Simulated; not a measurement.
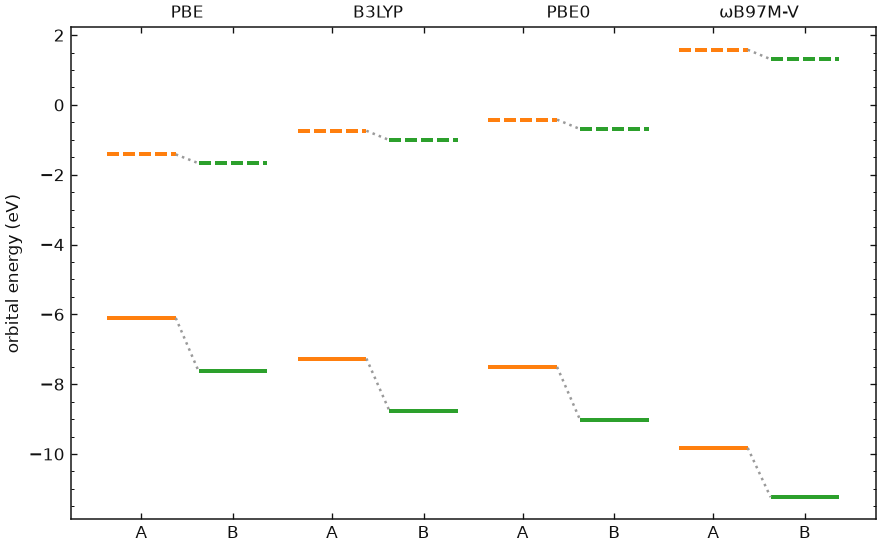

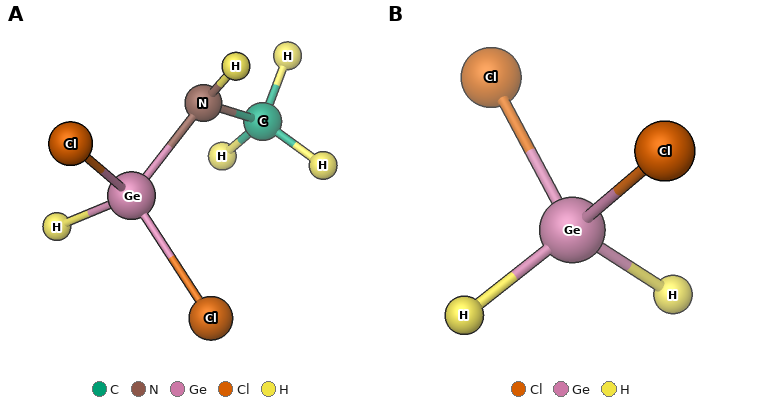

One change: A, CH₅Cl₂GeN (SMILES C[NH][GeH]([Cl])[Cl]), becomes B, GeH₂Cl₂ (SMILES [Cl][GeH2][Cl]). CH₄N (bound through N) on Ge is replaced by H. HOMO (solid) and LUMO (dashed) computed in def2-TZVPP at PBE0-D4/def2-TZVP geometries, both minima by their frequencies, gas phase. Empty levels above zero depend strongly on the basis.

### What does the change do to HOMO and LUMO?

PBE: the HOMO falls by 1.53 eV, the LUMO falls by 0.25 eV, and the separation goes from 4.69 to 5.96 eV. B3LYP: the HOMO falls by 1.49 eV, the LUMO falls by 0.27 eV, and the separation goes from 6.52 to 7.75 eV. PBE0: the HOMO falls by 1.51 eV, the LUMO falls by 0.27 eV, and the separation goes from 7.08 to 8.32 eV. ωB97M-V: the HOMO falls by 1.41 eV, the LUMO falls by 0.27 eV, and the separation goes from 11.41 to 12.55 eV.

### Do the functionals agree on the effect?

They agree on the direction for both levels; the HOMO shift lies between −1.53 and −1.41 eV and the LUMO shift between −0.27 and −0.25 eV, while the separations themselves differ by up to 6.7 eV between functionals.

Note: one conformer of each flexible molecule.
